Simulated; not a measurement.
# Random alloy of the zinc-blende GaP-GaAs line, x = 0.375 (64 atoms): from LDA to hybrid functionals, part 3 of 3

What does exact exchange change in random alloy of the zinc-blende GaP-GaAs line, x = 0.375 (64 atoms)?

Kohn-Sham DFT, PBE, PAW (set soft_2), plane waves.

The cell: 32 Ga, 20 P and 12 As. The host structure and its lattice constant were typed by rule, without a check against the phase diagram. The Brillouin zone is sampled at Γ only, in a cell whose shortest periodic width is 11 Å.

So far. Step 5 (Functional LDA): Forces differ from the reference by 34 meV/Å r.m.s., 9.5 % of their size; the pressure by -4.9 GPa and the gap by -0.23 eV. Step 6 (Functional PBE0): Forces differ from the reference by 14 meV/Å r.m.s., 4.0 % of their size; the pressure by -2.2 GPa and the gap by +1.6 eV. It took 4.7 min and 25 cycles; the reference's time can't be set against it, since the two runs asked for unlike analyses.

## Step 7: Functional PBEsol

PBEsol restores the gradient expansion of exchange for slowly varying densities and usually gives shorter bonds in solids than PBE.

This step: Kohn-Sham DFT, PBEsol, PAW (set soft_2), plane waves.

Input file input.yaml:

```yaml
crystal:
  lattice:
    - [11.2, 0.0, 0.0]
    - [0.0, 11.2, 0.0]
    - [0.0, 0.0, 11.2]
  atoms:
    [... the 64 atom lines of step 2 ...]
kpoints:
  mp_grid: { grid: [1, 1, 1] }
hamiltonian:
  xc: pbesol
scf:
  occupations: { method: fixed }
output:
  forces: true
  stress: true
  populations: true
  dos:
    method: { smearing: { sigma: 0.08 } }
    de: 0.1
    projected: { site_lists: { As: [As], Ga: [Ga], P: [P] } }
  eigenvalues: true
```

The run is started by

```console
$ dft run input.yaml --threads 4 --pin off --max-ram 8192MiB --backend cpu --events-out ev --progress --plain --runs-dir out
```

Numbers of over 12 decimals in the logs are rounded to 6 here.

Log:

```text
[...]
Crystal: 64 atoms, lattice volume = 1404.928 Å³
Basis set: ecut = 420 eV, 27609 PW (Γ), exchange–correlation on 150×150×150 points (8 copies of the dense FFT grid, shifted against one another)
Bands: 418, of which v1, the nominal top of the filled ones, is band 348 counted from 1 (347 counted from 0)
Symmetry: 1 space group operations
[...]
k-points: 1
[...]
SCF iter   1: F=—  HF=-192356.012155 eV  |F-HF|=—  |Δ(HF+E_count)|=         —  Δρ=1.83e-3  dr2=8.38e-2  ethr=1.77e-3  ⟨swp⟩=5.0  Hψ=1306  notcnv=0  defer=65
[...]
SCF iter   7: F=—  HF=-192355.926283 eV  |F-HF|=—  |Δ(HF+E_count)|=   5.35e-6  Δρ=5.12e-6  dr2=4.89e-7  ethr=3.99e-10  ⟨swp⟩=3.0  Hψ=763  notcnv=0  defer=68
SCF iter   8: F=-192355.926283 eV  HF=-192355.926283 eV  |F-HF|=3.82e-8  |Δ(HF+E_count)|=   2.79e-7  Δρ=1.37e-6  dr2=2.51e-8  ethr=1.44e-11  ⟨swp⟩=19.0  Hψ=3311  notcnv=0
SCF 1 converged in 8 iterations: F = -192355.926283 eV  dr2 = 2.51e-8
[...]
SCF converged after 8 iterations
Free energy (F): -192355.926283 eV
[...]
Internal energy: -192355.926283 eV  (E = F + TS)
E sigma→0 (E₀):  -192355.926283 eV
Fermi energy:    7.004931 eV
[...]
Σ components = -192355.926283   (vs F -192355.926283, Δ=0.00e0)
--- Forces (eV/Å), atoms counted from 1 ---
  atom   1  Ga    -0.14892857    -0.11122229     0.23753116
  atom   2  P      0.35288727    -0.17108534     0.36779591
  atom   3  Ga    -0.37542502     0.16446627    -0.98445371
  atom   4  As     0.03937643    -0.10568807     0.49967765
[...]
atom  64  P      0.04125031    -0.14370576    -0.00605249
  max |Σ_I F_I| component: 1.05e-5 eV/Å
--- Stress (GPa, compression-positive) ---
       -2.649210       0.132297      -0.037966
        0.132297      -2.630450       0.100400
       -0.037966       0.100400      -2.658550
  P = ⅓ Tr σ = -2.6461 GPa (-26.461 kbar)
--- Band table (eV) ---
[...]
--- Löwdin populations: 64 sites ---
  site symbol       q [e]
     0     Ga     12.9439
     1      P      5.0194
     2     Ga     12.9378
[...]
63      P      5.0203
  spilling = 0.001944 (of n_electrons = 696.000000)
```

Run time: 14 s. Hardware: 4 threads of INTEL XEON PLATINUM 8581C at 2.10GHz (Emerald Rapids), shared host; peak memory 2 GiB.

Forces differ from the reference by 18 meV/Å r.m.s., 5.1 % of their size; the pressure by -2.9 GPa and the gap by -0.080 eV.

## Step 8: Functional B3LYP

B3LYP mixes in a fifth of exact exchange at all ranges, with LYP correlation.

This step: Kohn-Sham DFT, B3LYP, PAW (set soft_2), plane waves.

input.yaml, as its differences from that of step 7:

```diff
@@ -10,3 +10,3 @@
 hamiltonian:
-  xc: pbesol
+  xc: b3lyp
 scf:
```

Log:

```text
[...]
Crystal: 64 atoms, lattice volume = 1404.928 Å³
Basis set: ecut = 420 eV, 27609 PW (Γ), exchange–correlation on 150×150×150 points (8 copies of the dense FFT grid, shifted against one another)
Bands: 418, of which v1, the nominal top of the filled ones, is band 348 counted from 1 (347 counted from 0)
Symmetry: 1 space group operations
[...]
k-points: 1
[...]
SCF iter   1: F=—  HF=-194883.588550 eV  |F-HF|=—  |Δ(HF+E_count)|=         —  Δρ=5.40e-3  dr2=5.95e-1  ethr=1.77e-3  ⟨swp⟩=12.0  Hψ=2010  notcnv=0
[...]
SCF iter   6: F=—  HF=-194883.358731 eV  |F-HF|=—  |Δ(HF+E_count)|=   1.05e-4  Δρ=9.16e-5  dr2=7.90e-5  ethr=1.30e-7  ⟨swp⟩=4.0  Hψ=1023  notcnv=0
SCF iter   7: F=-194883.358779 eV  HF=-194883.358762 eV  |F-HF|=1.69e-5  |Δ(HF+E_count)|=   3.10e-5  Δρ=5.25e-5  dr2=1.50e-5  ethr=1.13e-8  ⟨swp⟩=4.0  Hψ=1100  notcnv=0
SCF 1 stopped early in 7 iterations: F = -194883.358779 eV  dr2 = 1.50e-5
[...]
Frozen-core exchange: fock
SCF iter   1: F=—  HF=-194947.387556 eV  |F-HF|=—  |Δ(HF+E_count)|=         —  Δρ=9.84e-3  dr2=5.28e-1  ethr=2.15e-8  ⟨swp⟩=10.0  Hψ=3125  notcnv=0
[...]
SCF iter   7: F=—  HF=-194947.311908 eV  |F-HF|=—  |Δ(HF+E_count)|=   5.21e-3  Δρ=1.81e-4  dr2=2.48e-4  ethr=2.15e-8  ⟨swp⟩=5.0  Hψ=1638  notcnv=0
SCF iter   8: F=-194947.311771 eV  HF=-194947.311779 eV  |F-HF|=8.38e-6  |Δ(HF+E_count)|=   1.29e-4  Δρ=2.93e-5  dr2=1.77e-5  ethr=2.15e-8  ⟨swp⟩=4.0  Hψ=1362  notcnv=0
SCF 2 stopped early in 8 iterations: F = -194947.311771 eV  dr2 = 1.77e-5
[...]
hybrid outer 1: dexx = +2.237e-1 eV, tail = 5.10e-4 eV
Frozen-core exchange: fock
SCF iter   1: F=—  HF=-194947.310149 eV  |F-HF|=—  |Δ(HF+E_count)|=         —  Δρ=4.62e-5  dr2=4.94e-5  ethr=3.67e-7  ⟨swp⟩=4.0  Hψ=1032  notcnv=0
[...]
SCF iter   7: F=—  HF=-194947.310162 eV  |F-HF|=—  |Δ(HF+E_count)|=   4.54e-8  Δρ=6.88e-7  dr2=2.06e-8  ethr=3.08e-11  ⟨swp⟩=4.0  Hψ=986  notcnv=0  defer=12
SCF iter   8: F=-194947.310162 eV  HF=-194947.310162 eV  |F-HF|=4.37e-10  |Δ(HF+E_count)|=   3.00e-9  Δρ=2.67e-7  dr2=4.90e-9  ethr=4.18e-12 (applied; sched 2.43e-12)  ⟨swp⟩=7.0  Hψ=1022  notcnv=0
SCF 3 converged in 8 iterations: F = -194947.310162 eV  dr2 = 4.90e-9
[...]
Frozen-core exchange: fock
SCF iter   1: F=—  HF=-194947.310161 eV  |F-HF|=—  |Δ(HF+E_count)|=         —  Δρ=9.85e-7  dr2=1.66e-8  ethr=1.27e-10  ⟨swp⟩=10.0  Hψ=1119  notcnv=0
[...]
SCF iter   2: F=-194947.310161 eV  HF=-194947.310161 eV  |F-HF|=6.11e-10  |Δ(HF+E_count)|=   2.44e-9  Δρ=2.64e-7  dr2=2.44e-9  ethr=3.64e-12 (applied; sched 1.91e-12)  ⟨swp⟩=4.0  Hψ=1112  notcnv=0
SCF 4 converged in 2 iterations: F = -194947.310161 eV  dr2 = 2.44e-9
[...]
Free energy (F): -194947.310161 eV
Frozen-core exchange: fock
[...]
Internal energy: -194947.310161 eV  (E = F + TS)
E sigma→0 (E₀):  -194947.310161 eV
Fermi energy:    6.669084 eV
[...]
Σ components = -194947.310161   (vs F -194947.310161, Δ=0.00e0)
--- Forces (eV/Å), atoms counted from 1 ---
  atom   1  Ga    -0.16776535    -0.11480672     0.25213436
  atom   2  P      0.38529537    -0.18817078     0.40891991
  atom   3  Ga    -0.40841959     0.18098860    -1.05403917
  atom   4  As     0.04311893    -0.12237377     0.55368589
[...]
atom  64  P      0.05828238    -0.17118380    -0.01279666
  max |Σ_I F_I| component: 8.23e-5 eV/Å
--- Stress (GPa, compression-positive) ---
        1.105342       0.141008      -0.040442
        0.141008       1.126305       0.106049
       -0.040442       0.106049       1.096303
  P = ⅓ Tr σ = 1.1093 GPa (11.093 kbar)
--- Band table (eV) ---
[...]
--- Löwdin populations: 64 sites ---
  site symbol       q [e]
     0     Ga     12.8801
     1      P      5.0796
     2     Ga     12.8771
[...]
63      P      5.0805
  spilling = 0.002189 (of n_electrons = 696.000000)
```

The job ended after 4.4 min (4 threads; peak memory 4.5 GiB).

Forces differ from the reference by 15 meV/Å r.m.s., 4.4 % of their size; the pressure by +0.88 GPa and the gap by +1.2 eV. It took 4.4 min and 25 cycles; the reference's time can't be set against it, since the two runs asked for unlike analyses.

## Step 9: What each setting buys

Differences are against the plane-wave reference (Kohn-Sham DFT, PBE, PAW (set soft_2), plane waves), whose r.m.s. force component is 0.354 eV/Å. Times are for 4 threads of INTEL XEON PLATINUM 8581C at 2.10GHz (Emerald Rapids), shared host. The reference's time includes grids, which some other runs skip.

```tsv
run	Δ force, r.m.s. (meV/Å)	share of r.m.s. force (%)	Δ pressure (GPa)	Δ gap (eV)	cycles	time	host memory (GiB)
reference	-	-	-	-	8	15 s	2.0
functional HSE06	13.1	3.71	-1.97	0.969	23	4.5 min	4.5
functional r2SCAN (500 eV)	13.8	3.89	-2.55	0.503	9	36 s	4.4
functional LDA	33.7	9.52	-4.91	-0.23	8	14 s	1.9
functional PBE0	14.1	3.98	-2.22	1.64	25	4.7 min	4.5
functional PBEsol	18.1	5.12	-2.88	-0.0796	8	14 s	2.0
functional B3LYP	15.4	4.36	0.880	1.16	25	4.4 min	4.5
```

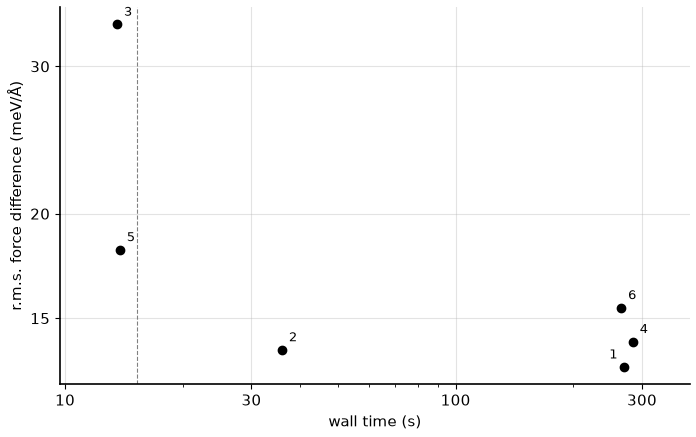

Force difference from the reference against wall time; the dashed line marks the reference's time. Points: 1 functional HSE06; 2 functional r2SCAN (500 eV); 3 functional LDA; 4 functional PBE0; 5 functional PBEsol; 6 functional B3LYP.

## Step 10: What the reference run shows

The comparisons rest on this run, so its electronic structure is set out here.

Length of the force by element:

```tsv
element	coordination	atoms	mean length of the force (eV/Å)	spread	least	most
As	all	12	0.513	0.245	0.202	1.07
Ga	all	32	0.678	0.285	0.130	1.26
P	all	20	0.352	0.135	0.154	0.596
```

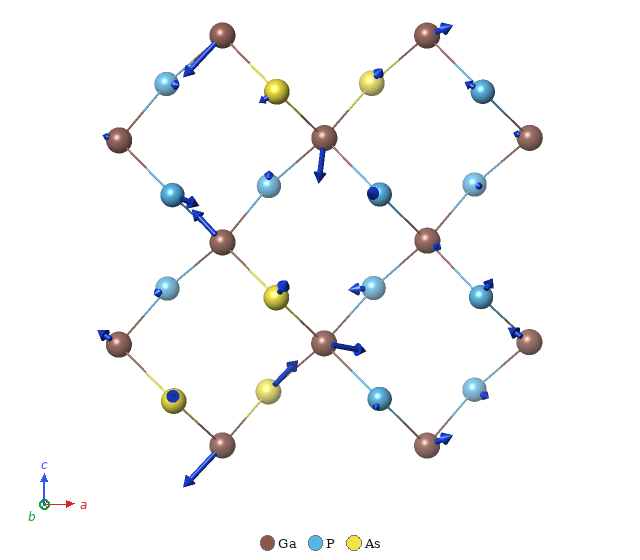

Forces as arrows; the longest in the cell is 1.26 eV/Å. Drawn is a slice 5 Å thick, seen along the normal of the ac plane.

Löwdin charges by element (they lack the spilled electrons, 0.022 e an atom on average):

```tsv
element	coordination	atoms	mean charge (e)	spread	least	most
As	all	12	-0.028	0.0028	-0.0329	-0.0235
Ga	all	32	0.0812	0.0024	0.0773	0.0872
P	all	20	-0.0426	0.0043	-0.0511	-0.0351
```

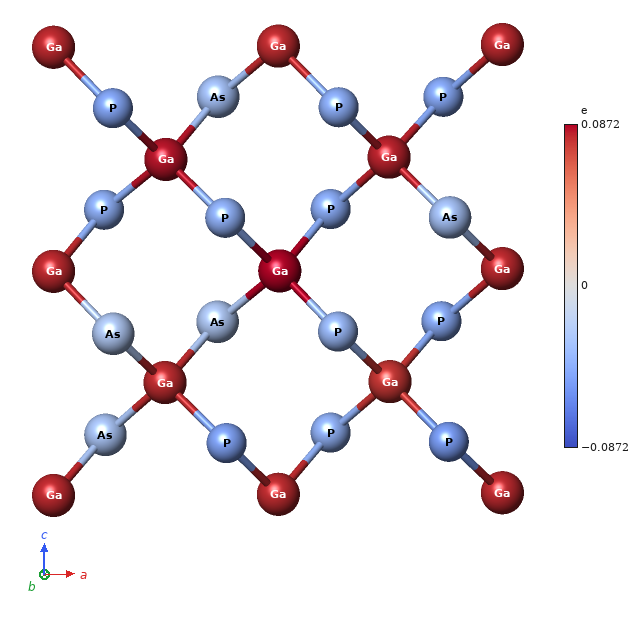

Atoms coloured by Löwdin charge. Drawn is a slice 5 Å thick, seen along the normal of the ac plane.

States in the cell by windows of 1 eV, zero at the Fermi level; the larger projections on atomic orbitals stand beside the total:

```tsv
from (eV)	to (eV)	total	P p	Ga p	As p	Ga s	P s	As s
-14	-13	0.0	0.0	0.0	0.0	0.0	0.0	0.0
-13	-12	2.0	0.0	0.0	0.0	0.8	0.5	0.7
-12	-11	15.8	0.3	3.4	0.3	3.3	2.5	5.5
-11	-10	28.3	0.5	6.2	0.4	4.7	10.0	5.4
-10	-9	17.9	0.0	5.1	0.0	0.3	9.3	2.6
-9	-7	0.0	0.0	0.0	0.0	0.0	0.0	0.0
-7	-6	26.0	6.7	1.7	4.6	12.5	0.2	0.1
-6	-5	24.0	6.1	2.5	3.8	8.3	2.0	1.0
-5	-4	0.3	0.1	0.0	0.0	0.1	0.0	0.0
-4	-3	59.7	21.1	17.9	12.4	4.8	1.8	0.9
-3	-2	12.0	5.2	4.0	2.7	0.0	0.0	0.0
-2	-1	62.7	29.3	16.7	15.9	0.0	0.0	0.0
-1	0	5.9	2.9	0.8	2.0	0.0	0.0	0.0
0	1	3.1	0.8	0.2	0.5	0.9	0.5	0.3
1	2	22.6	2.6	6.5	1.4	5.8	2.6	1.4
2	3	33.0	5.2	11.9	2.8	7.7	1.9	1.0
3	4	18.8	2.4	8.3	1.3	1.7	1.6	0.8
4	5	40.0	8.9	14.9	5.0	4.4	0.0	0.0
```

The curve was stored every 0.100 eV, coarse against its broadening of 0.08 eV, so these counts are rough.

With fixed occupations the program's Fermi level is the highest filled level.

Between -26 and -14 eV lie 320 more states.

The stored curve holds about 576 of the 696 electrons; the rest, give or take the few that broadening carries across the Fermi level, lie in deeper levels below its range.

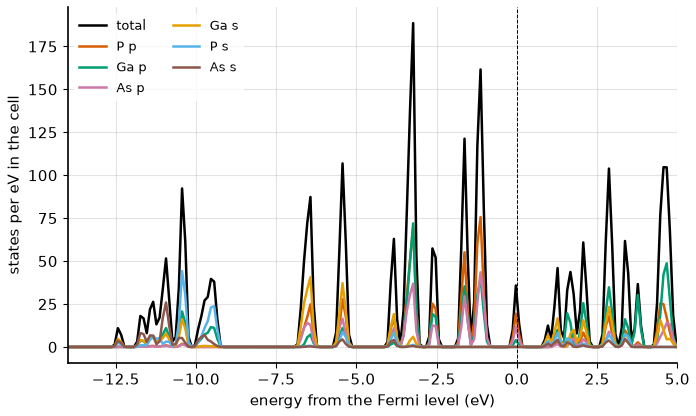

Total and projected density of states, with the broadening of the input.

The levels nearest the highest filled one (over half full), pooled over k-points and spins:

```tsv
level less the highest filled one (eV)	occupation
-1.07	2
-1.04	2
-1.01	2
-0.0406	2
-0.034	2
0	2
0.965	0
1.23	0
1.24	0
1.26	0
1.27	0
1.57	0
```

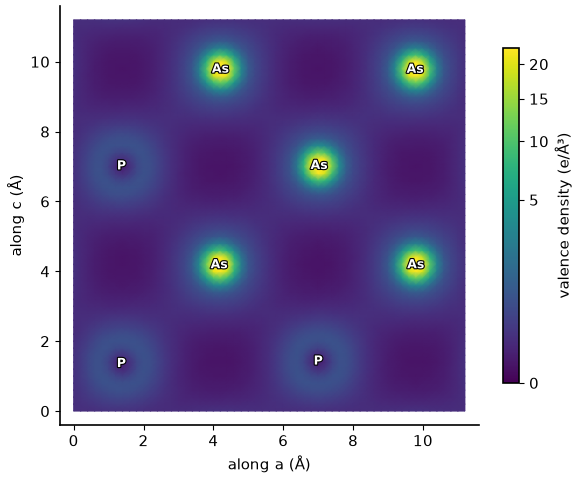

Valence density in the ac plane at fractional y = 0.122, with atoms of P and As within 0.2 Å of it. It is the smooth field of the valence electrons, not physical close to the nuclei. The colour scale is stretched toward low values.

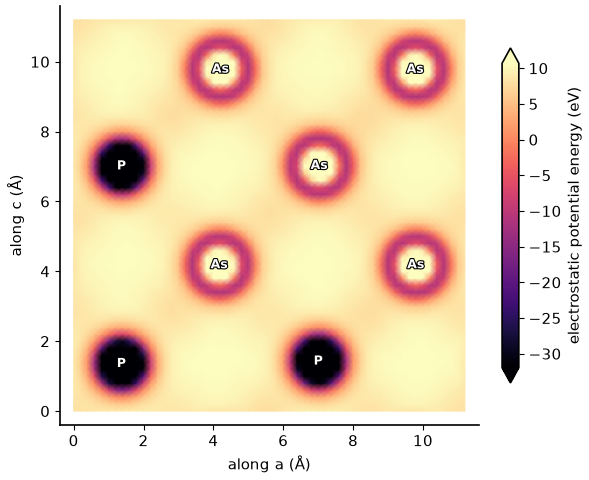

Electrostatic potential energy in the ac plane at fractional y = 0.122, with atoms of P and As within 0.2 Å of it. With pseudopotentials it is smooth inside the atoms' cores, unlike the true potential.

Mean Löwdin charges: As -0.03, Ga +0.08, P -0.04 e. Charges this small depend on the projection, at times even in sign.

## Step 11: Structure statistics

Bonds and neighbours are counted at the geometry of the runs.

Density 4.43 g/cm³, 21.95 Å³ an atom.

Pair distribution functions g(r), in bins of 0.2 Å:

```tsv
r (Å)	total	Ga-Ga	Ga-P	Ga-As	P-P	P-As	As-As
2.30	0.97	0.00	2.02	1.82	0.00	0.00	0.00
2.50	4.97	0.00	9.85	10.05	0.00	0.00	0.00
2.70	0.00	0.00	0.00	0.00	0.00	0.00	0.00
2.90	0.00	0.00	0.00	0.00	0.00	0.00	0.00
3.10	0.00	0.00	0.00	0.00	0.00	0.00	0.00
3.30	0.00	0.00	0.00	0.00	0.00	0.00	0.00
3.50	0.00	0.00	0.00	0.00	0.00	0.00	0.00
3.70	0.00	0.00	0.00	0.00	0.00	0.00	0.00
3.90	6.24	12.62	0.00	0.00	11.84	13.25	11.48
4.10	0.42	0.74	0.00	0.00	1.03	1.00	0.48
4.30	0.00	0.00	0.00	0.00	0.00	0.00	0.00
4.50	0.21	0.00	0.38	0.49	0.00	0.00	0.00
4.70	4.65	0.00	9.35	9.23	0.00	0.00	0.00
4.90	0.00	0.00	0.00	0.00	0.00	0.00	0.00
5.10	0.00	0.00	0.00	0.00	0.00	0.00	0.00
5.30	0.00	0.00	0.00	0.00	0.00	0.00	0.00
5.50	0.84	1.69	0.00	0.00	1.72	1.65	1.75
5.70	0.82	1.66	0.00	0.00	1.68	1.61	1.72
5.90	0.00	0.00	0.00	0.00	0.00	0.00	0.00
6.10	2.81	0.00	5.63	5.63	0.00	0.00	0.00
6.30	0.00	0.00	0.00	0.00	0.00	0.00	0.00
6.50	0.00	0.00	0.00	0.00	0.00	0.00	0.00
6.70	0.05	0.07	0.00	0.00	0.18	0.05	0.17
6.90	4.41	8.83	0.00	0.00	8.37	9.44	7.72
7.10	0.00	0.00	0.00	0.00	0.00	0.00	0.00
7.30	2.64	0.00	5.29	5.28	0.00	0.00	0.00
7.50	0.00	0.00	0.00	0.00	0.00	0.00	0.00
7.70	0.00	0.00	0.00	0.00	0.00	0.00	0.00
```

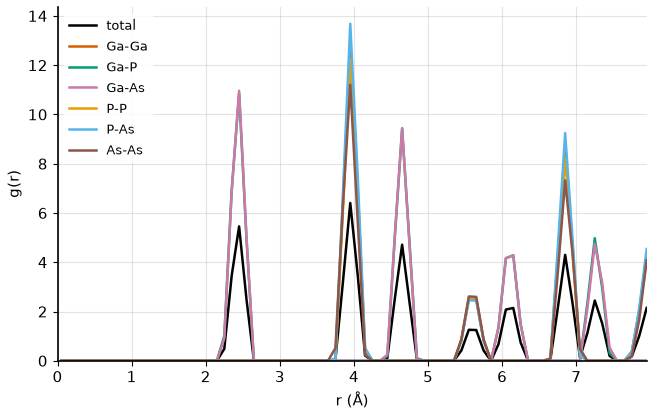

Pair distribution functions, lightly smoothed.

Bonds by pair of elements; cutoffs follow the first minimum of g(r), held within bounds set by covalent radii, and pairs that aren't listed don't count as bonded:

```tsv
pair A-B	cutoff (Å)	bonds	mean length (Å)	spread (Å)	shortest (Å)	B about A	A about B
Ga-P	2.88	80	2.42	0.025	2.38	2.5	4
Ga-As	2.88	48	2.42	0.029	2.33	1.5	4
```

How many atoms have how many bonded neighbours:

```tsv
element	mean	4
As	4	12
Ga	4	32
P	4	20
```

Rings of the network by King's shortest-path rule, up to 12 atoms, one path for each pair of neighbours; H, halogens, alkali and alkaline-earth atoms are left out, and the last column divides by all other atoms, bonded or not:

```tsv
ring size (atoms)	rings	per network atom
6	126	1.97
```

First main peaks of g(r), for some of the pairs, lie near 3.96 Å (Ga-Ga), 2.42 Å (Ga-P), 2.43 Å (Ga-As), 3.96 Å (P-P), 3.96 Å (P-As) and 3.95 Å (As-As). By these cutoffs all As atoms have 4, all Ga atoms have 4 and all P atoms have 4 bonded neighbours. All rings counted have 6 atoms.

A closer look about P34, picked at random: 10 atoms, nearest first, numbered in the order of the input, with positions taken from that point.

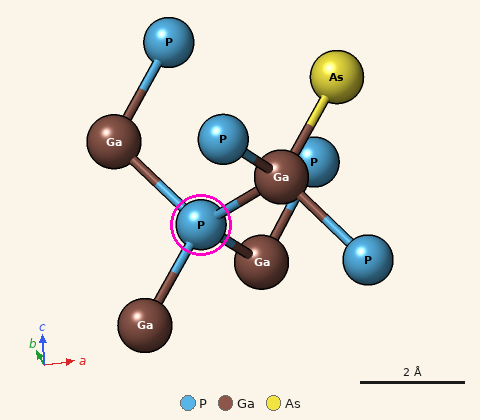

The atoms of the table, within 3.9 Å (arrows a, b, c point along x, y, z); some may hide others; the central atom is ringed.

```tsv
atom	x	y	z	distance (Å)	bonds	Löwdin charge (e)	Fx	Fy	Fz (eV/Å)
P34	0.00	0.00	0.00	0.00	4	-0.04	-0.26	0.08	-0.36
Ga37	1.38	-1.39	1.35	2.38	4	0.08	-0.13	-0.29	-0.05
Ga35	-1.41	1.42	1.35	2.41	4	0.08	0.23	0.21	-0.16
Ga39	1.39	1.38	-1.43	2.43	4	0.08	-0.37	0.59	0.46
Ga33	-1.42	-1.39	-1.44	2.45	4	0.08	0.31	0.31	0.62
As38	2.79	0.03	2.76	3.93	4	-0.03	0.07	-0.33	0.05
P56	2.78	-2.77	-0.02	3.93	4	-0.04	0.18	-0.16	-0.10
P52	0.03	-2.78	2.77	3.93	4	-0.05	-0.45	-0.16	-0.01
P36	-0.01	2.82	2.76	3.95	4	-0.04	0.09	-0.34	0.11
P40	2.75	2.83	-0.02	3.95	4	-0.05	0.31	-0.30	-0.09
```

The column of bonds counts only the pairs Ga-P within 2.88 Å, Ga-As within 2.88 Å; other neighbours, such as metal atoms beside each other in a compound, aren't counted, and periodic images can show an atom twice.

## Step 12: Results

| Quantity | Value |
| --- | --- |
| free energy per atom | -3038.4802 eV/atom |
| density | 4.432 g/cm³ |
| pressure | 0.2294 GPa |
| r.m.s. force component | 0.3538 eV/Å |
| gap (highest filled to lowest empty level) | 0.9645 eV |
| wall time of the 7 DFT runs | 15 min |

What this shows: In order of size, the gap is 0.735 eV (LDA), 0.885 eV (PBEsol), 0.965 eV (PBE), 1.47 eV (r2SCAN), 1.93 eV (HSE06), 2.12 eV (B3LYP) and 2.61 eV (PBE0). Among the changes of functional, dispersion, potentials or spin set against this reference, functional LDA moves the forces most, by 34 meV/Å r.m.s. (9.5 %). The gap changes by +0.97 eV with HSE06.

The highest filled and lowest empty levels differ by 0.965 eV at Γ alone; the mesh holds the band edges only if they fold onto it, so the gap at this level can be narrower or closed, while semilocal functionals tend to narrow gaps against experiment. With the cutoffs above, all As atoms have 4, all Ga atoms have 4 and all P atoms have 4 bonded neighbours.

Caveats: The geometry was built by rule, was displaced at random and isn't relaxed at this level: its force components are 0.35 eV/Å r.m.s.

[Logs are printed without paths, hosts, clocks, repeated set-up lines and the standing remarks that a program may print on its own settings, such as how far it seeks lower states.]

[Hosts, paths, dates, database ids (printed as entryN), source tags and the programs' standing remarks are cut or masked in the printed files.]
